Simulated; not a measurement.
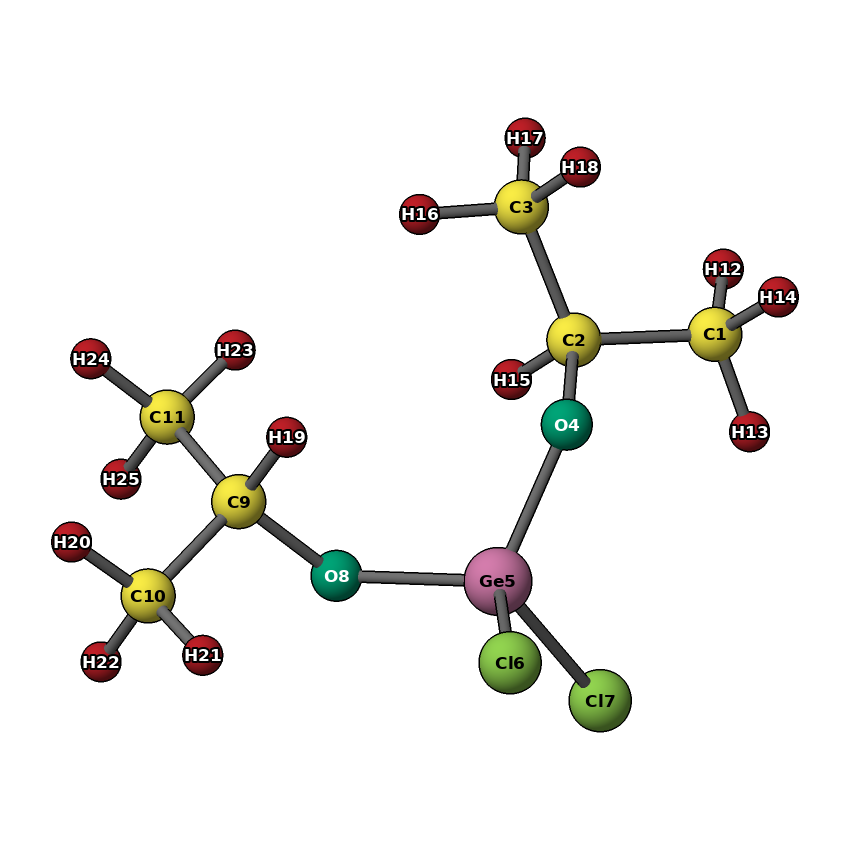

The questions are on Mulliken charges. The geometry was computed by an optimisation with PBE0-D4/def2-TZVP. No frequency run is at hand to confirm it as a minimum. Level of theory: RKS r2SCAN-D4/def2-TZVPP.

Give the Mulliken charges atom by atom.

| atom | value (e) |
| --- | --- |
| C1 | −0.15 |
| C2 | 0.24 |
| C3 | −0.15 |
| O4 | −0.40 |
| Ge5 | 0.85 |
| Cl6 | −0.27 |
| Cl7 | −0.27 |
| O8 | −0.40 |
| C9 | 0.24 |
| C10 | −0.15 |
| C11 | −0.15 |
| H12 | 0.04 |
| H13 | 0.05 |
| H14 | 0.05 |
| H15 | 0.01 |
| H16 | 0.04 |
| H17 | 0.05 |
| H18 | 0.05 |
| H19 | 0.01 |
| H20 | 0.04 |
| H21 | 0.05 |
| H22 | 0.05 |
| H23 | 0.04 |
| H24 | 0.05 |
| H25 | 0.05 |

Mulliken values depend strongly on the basis set and can even reverse the polarity of a bond.

Timing: the r2SCAN-D4/def2-TZVPP single point behind this (25 atoms in its input) took 2.6 s of wall time on one NVIDIA H100 GPU, with 11 threads of AMD EPYC 7R13. The host was shared, and the program was a development build.
